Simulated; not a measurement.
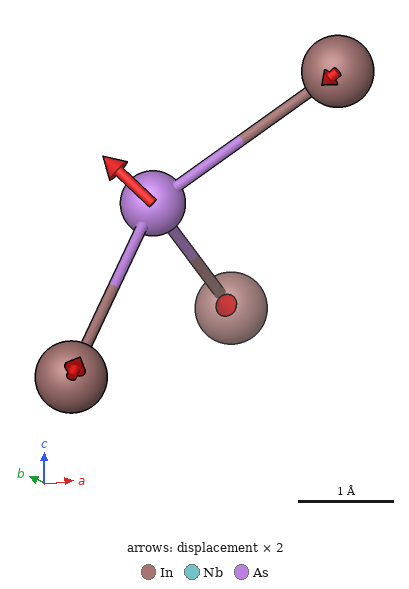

A relaxation of a defect cell of composition In₃₀NbAs₃₂ (cell charge +1). The starting structure is drawn; red arrows show the displacements, 2 times their true length.

Style: ball-and-stick. Shown: the atoms within 4.2 Å of the atom that moves most (axes of the cell of the calculation (origin shifted)), slightly off an axis.

Theory: DFT, PBEsol, PAW, plane waves. Set-up: plane-wave cutoff 420 eV; k-point mesh 1 × 1 × 1; mesh shifted by (0.25, 0.25, 0.25); no spin polarisation; atoms relaxed in a fixed cell; force threshold 0.03 eV/Å; at most 80 steps.

Atoms of which element are displaced furthest, and by how much?

Arsenic: up to 0.37 Å, against 0.18 Å for indium.

What did the optimiser do to the structure, and how much energy did it gain?

The largest move is that of an As atom, 0.37 Å along [−1 1 1]. Largest moves by element: As 0.37 Å, In 0.18 Å, Nb 0.11 Å. The lattice vectors keep their values. Some distances before and after: As–In 2.625 → 2.629 Å. Among the angles between lasting bonds that change: In–As–In 110.9° → 101.1°, In–As–In 109.7° → 101.1°, In–As–In 110.6° → 103.0°. Over 4 geometry steps the energy falls by 1.222 eV per cell of the calculation. The largest force component goes from 1.5 to 0.024 eV/Å. Cost: 7.2 s on 1 × NVIDIA GB200 with 8 threads of Arm Neoverse-V2, peak memory 2.2 GiB.

Limits of the set-up: the cell is charged, on a uniform background, and energies carry no finite-size correction.
